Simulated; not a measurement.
# I on the Ag(111) surface

I atoms on one face of an Ag(111) slab of four planes, one for every four atoms of the outermost plane. The atoms were relaxed with PBE. Deeper planes are drawn paler.

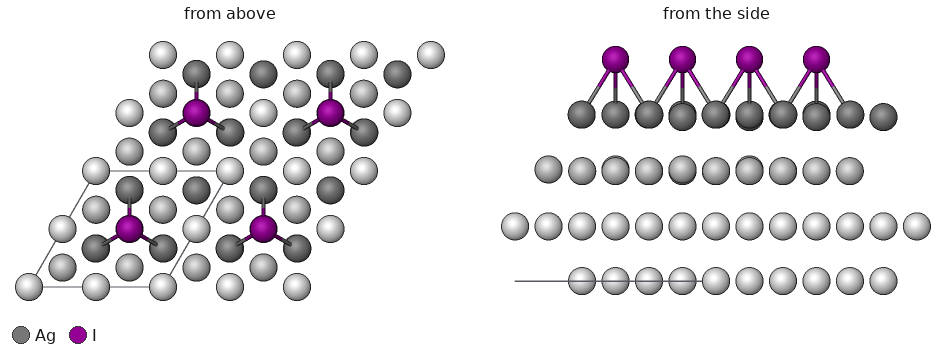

Each I sits in a hollow between three atoms, 2.41 Å above the outermost plane of Ag, with I–Ag distances of 2.92 Å. No atom of the second plane lies below it, which makes it the fcc hollow. Whether another site would be lower in energy isn't told by this run.

The run (relaxation of atoms and DOS, PBE, Ag16I, 17 atoms, k-mesh 6×6×1, cutoff 420 eV) took 51 s on 4 threads of Intel Xeon 6975P-C (Granite Rapids), shared host.
